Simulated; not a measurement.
The Np¹³⁺ ion; electrons: [Xe] 4f14 5d9 6s2 6p1 (5d3/2: 4, 5d5/2: 5, 6p1/2: 1). Computed with the in-house radial solver: Dirac Kohn-Sham, PBE, spin-unpolarised, spherical densities, finite nucleus.

```
Z 93
configuration [Xe] 4f14 5d4 5d5 6s2 6p1 6p0
relativity Dirac
functional pbe,pbe
spin unpolarised
j_filling energy
nucleus finite rms 5.7436 fm
c 137.035999084
```

Wanted: the radial probability densities P² (large components) of 6p1/2, 5d3/2, 5p3/2 and 5p1/2, each times its occupation.

5p1/2: outer maximum at 0.635 bohr, ⟨r⟩ = 0.670 bohr, 3 nodes, eigenvalue −473.8 eV; 5p3/2: outer maximum at 0.704 bohr, ⟨r⟩ = 0.742 bohr, 3 nodes, eigenvalue −412.7 eV; 5d3/2: outer maximum at 0.752 bohr, ⟨r⟩ = 0.809 bohr, 2 nodes, eigenvalue −316.8 eV; 6p1/2: outer maximum at 1.29 bohr, ⟨r⟩ = 1.32 bohr, 4 nodes, eigenvalue −208.5 eV.

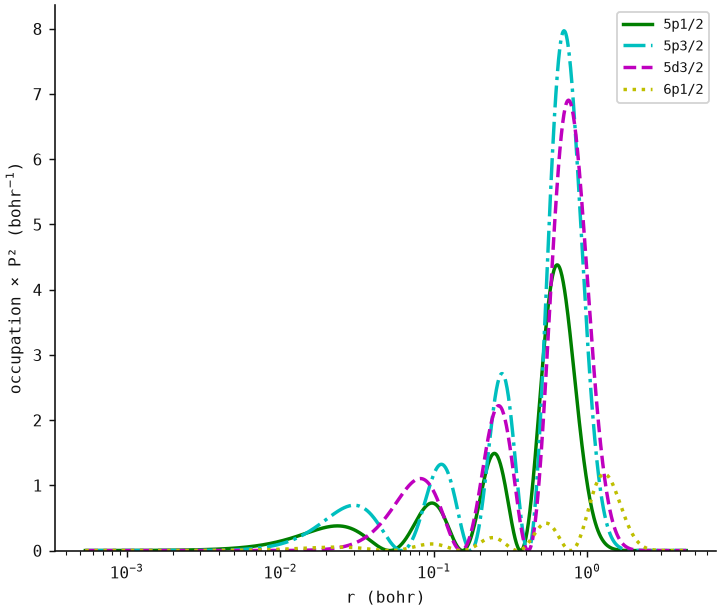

Cost: the run behind this took 0.16 s (wall time) on one thread (processor not recorded).
